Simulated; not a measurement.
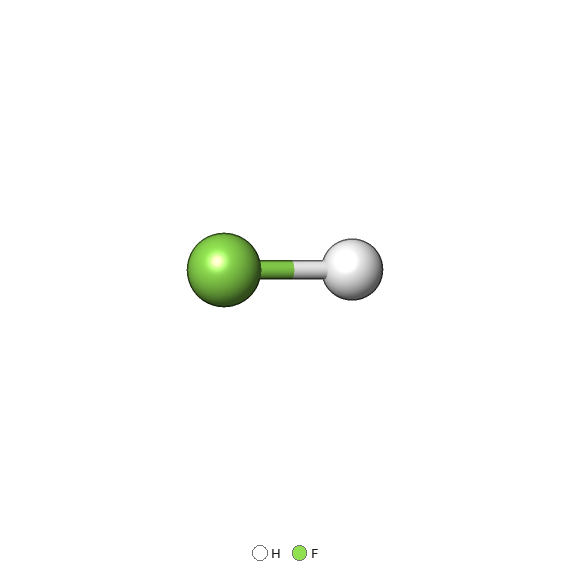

Source: calculation with the program.

The picture shows a molecular structure as a ball-and-stick model.

> Give the formula.

HF, 2 atoms: 1 hydrogen and 1 fluorine.

> Give the symmetry (Schoenflies symbol).

C∞v.

Run time: the PBE0-D4/def2-TZVP relaxation behind this (2 atoms in its input) needed 0.45 s of wall time on 4 threads of Arm Neoverse V1. The host was shared, and the program was a development build.
